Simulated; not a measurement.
**Single-point calculation of AgIrSe2 (part 1 of 3)**

System: AgIrSe2 (4 atoms in the cell).
Method: DFT PBE+U, scalar-relativistic, plane waves, PAW, Ueff = 4 eV on Ir atom 2 d, spin-polarised.

The structure was built on a prototype by a generator; it need not be a known phase. It belongs to a series of runs on one base structure; here: random orbitals: harmonics, high filling. Figures and captions count atoms from 1; the log counts them from 0 in places.

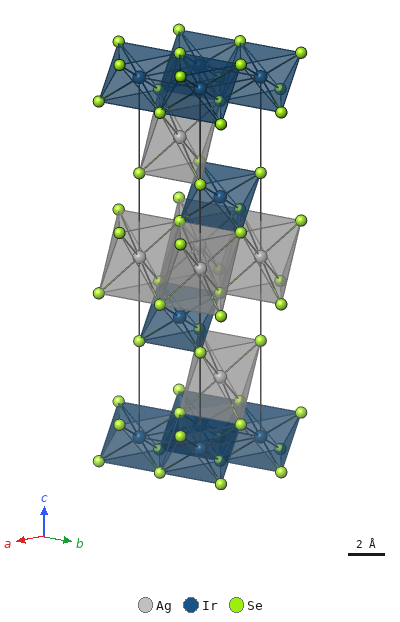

**Figure 1.** The structure (polyhedral view of the cell 3 times as large as that of the calculation, set on its symmetry axes, seen at an oblique angle; polyhedra are completed across the faces of the cell).

Key numbers

```json
{"quantity": "outcome", "value": "converged"}
{"quantity": "space group (tolerance 0.01 Å)", "value": "R-3m (166)"}
{"quantity": "electrons treated", "value": "68"}
{"quantity": "free energy", "value": "−30461.2025 eV"}
{"quantity": "Fermi energy", "value": "9.920 eV"}
{"quantity": "gap on the k-point mesh", "value": "0.59 eV"}
{"quantity": "net moment of the cell", "value": "0.00 μB"}
{"quantity": "integrated absolute moment", "value": "0.00 μB"}
{"quantity": "pressure", "value": "−11.77 GPa"}
{"quantity": "largest force (length of the vector)", "value": "1.191 eV/Å"}
{"quantity": "hardware", "value": "2 threads of Arm Neoverse N1, 16 GiB of memory available, shared host"}
{"quantity": "wall time", "value": "71 s (CPU time 2.3 min)"}
{"quantity": "peak memory", "value": "0.61 GiB"}
```

The program warns: some starting moments were not kept; the typed occupations were not kept. Spin–orbit coupling is left out, which matters for Ir. The cell is under a tension of 11.8 GPa at this level, so it is not at its equilibrium volume.

The input
```yaml
crystal:
  lattice:
    - [1.96865963, 1.13660616, 7.14698568]
    - [-1.96865963, 1.13660616, 7.14698568]
    - [0.0, -2.27321233, 7.14698568]
  atoms:
    - { symbol: Ag, position: [0.5, 0.5, 0.5] }
    - { symbol: Ir, position: [0.0, 0.0, 0.0], spin: 4.0 }
    - { symbol: Se, position: [0.2667, 0.2667, 0.2667] }
    - { symbol: Se, position: [0.7333, 0.7333, 0.7333] }
basis:
  ecutwfc: 420
  ecutrho_ratio: 4
kpoints:
  mp_grid: { grid: [6, 6, 6] }
hamiltonian:
  xc: pbe
  hubbard:
    sites:
      - { site: 1, l: d, u_eff: 4.0, starting_ns: [{ spin: up, occupation_matrix: s1up }, { spin: down, occupation_matrix: s1down }] }
    occupation_matrices:
      s1up:
        matrix:
          - [0.97, 0.0, 0.0, 0.0, 0.0]
          - [0.0, 0.97, 0.0, 0.0, 0.0]
          - [0.0, 0.0, 0.97, 0.0, 0.0]
          - [0.0, 0.0, 0.0, 0.97, 0.0]
          - [0.0, 0.0, 0.0, 0.0, 0.97]
      s1down:
        matrix:
          - [0.97, 0.0, 0.0, 0.0, 0.0]
          - [0.0, 0.02, 0.0, 0.0, 0.0]
          - [0.0, 0.0, 0.02, 0.0, 0.0]
          - [0.0, 0.0, 0.0, 0.02, 0.0]
          - [0.0, 0.0, 0.0, 0.0, 0.02]
    ns_hold: until_converged
scf:
  occupations: { method: gaussian, width: 0.05 }
  lower_state_search: "off"
  max_iter: 150
output:
  forces: true
  stress: true
  eigenvalues: true
  populations: true
  hubbard: { sites: [{ site: 1, l: d }] }
  write_density: true
  write_potential: true
  elf: true
  volumetric_format: npy
magnetization:
  spin_polarized: true
```

Command:
```bash
dft run input.yaml --threads 2 --pin off --max-ram 3072MiB --backend cpu --events-out ev --progress --plain --runs-dir out
```

The program's output
```
basis.fft_grid_basis auto: the FFT boxes are laid along the combinations [[1, -1, 0], [0, 1, 0], [0, -1, 1]] of the cell's own vectors, 3.937, 7.500 and 3.937 Å long. The dense box has 27×54×27 points. Along the cell's own vectors, as sized, it would have 54×54×54, 4.00 times as many. Of the 12 symmetry operations that the crystal satisfies within crystal.symmetry.tolerance (time reversal apart; of a slab, those that keep its plane) the dense box along the cell's own vectors carries 12, and the one as laid loses 8 of those. basis.fft_grid_basis: typed keeps the cell's own vectors: state it where this run's energies or levels are differenced outside the engine with another run's, or held beside a run that keeps those vectors. Those combinations have planes normal to reciprocal vector 3, as the cell's own vectors have. Each planar average written beside output.write_density, output.write_potential has a row for each plane of the box: 27. The volumetric files lie along those combinations, not along the cell's own vectors: a cube or XSF file states them, and fields.json those of NumPy files.
Ag: projections on atomic orbitals take those of the free atom [Ar 3d10] 4s2 4p6 4d10 5s1, of charge +0.00 (hamiltonian.pseudopotentials.projection_atoms); the dataset's partial waves leave at most 1.2e-5 of an orbital's norm unspanned inside its sphere
Ir: projections on atomic orbitals take those of the free atom [Kr 4d10 4f14] 5s2 5p6 5d7 6s2, of charge +0.00 (hamiltonian.pseudopotentials.projection_atoms); the dataset's partial waves leave at most 8.4e-5 of an orbital's norm unspanned inside its sphere
Se: projections on atomic orbitals take those of the free atom [Ar] 3d10 4s2 4p4, of charge +0.00 (hamiltonian.pseudopotentials.projection_atoms); the dataset's partial waves leave at most 2.3e-6 of an orbital's norm unspanned inside its sphere
Engine: dft, aarch64-unknown-linux-gnu
Pseudopotentials: kind: paw
Pseudopotential: Ag, paw, valence charge 19, recommended cutoff 420 eV (normal), Ag.paw
Pseudopotential: Ir, paw, valence charge 17, recommended cutoff 420 eV (normal), Ir.paw
Pseudopotential: Se, paw, valence charge 16, recommended cutoff 420 eV (normal), Se.paw
Functional definition: PBE
  parameter kappa = 0.804
  parameter beta = 0.06672455060314922
  exchange = pbe_x(kappa = kappa, mu = beta*pi^2/3)
  correlation = pbe_c(beta = beta)
Crystal: 4 atoms, lattice volume = 95.952 Å³
Basis set: ecut = 420 eV, 1913 PW (Γ), FFT grids on a1−a2, a2, −a2+a3, exchange–correlation on 54×108×54 points (8 copies of the dense FFT grid, shifted against one another)
Bands: 44, of which v1, the nominal top of the filled ones, is band 34 counted from 1 (33 counted from 0)
Symmetry: 12 space group operations
Space group: R-3m (ITA 166), of the structure as read, at distance tolerance 4.6e-5 Å
Magnetic group: BNS 166.97 (UNI 1327), of the structure as read, at distance tolerance 4.6e-5 Å
k-points: 32 of 216
Non-local potential: Ag, projectors of the file, l = 0: 3, l = 1: 2, l = 2: 2, l = 3: 1
Non-local potential: Ir, projectors of the file, l = 0: 3, l = 1: 2, l = 2: 2, l = 3: 1
Non-local potential: Se, projectors of the file, l = 0: 2, l = 1: 2, l = 2: 3, l = 3: 1
PAW form: soft (Blöchl's): semilocal exchange-correlation on the pseudo side does not see the compensation charge
PAW one-centre angular grid: Ag, 590 points (default); XC on 64 Gauss nodes
PAW one-centre angular grid: Ir, 590 points (default); XC on 64 Gauss nodes
PAW one-centre angular grid: Se, 590 points (default); XC on 64 Gauss nodes
Initial density: superposition of atomic densities (chi_scale 0.1, normalization cell, long waves kept (reshape's long-wave potential 0.25 eV rms))
Starting moments: Σ|m| = 4 μB on 1 of 4 sites
Initial wavefunctions: pseudopotential atomic-orbital guess
Functional: x = pbe(κ = 0.804, μ = 0.2195149727645171), c = pbe(β = 0.06672455060314922)
```
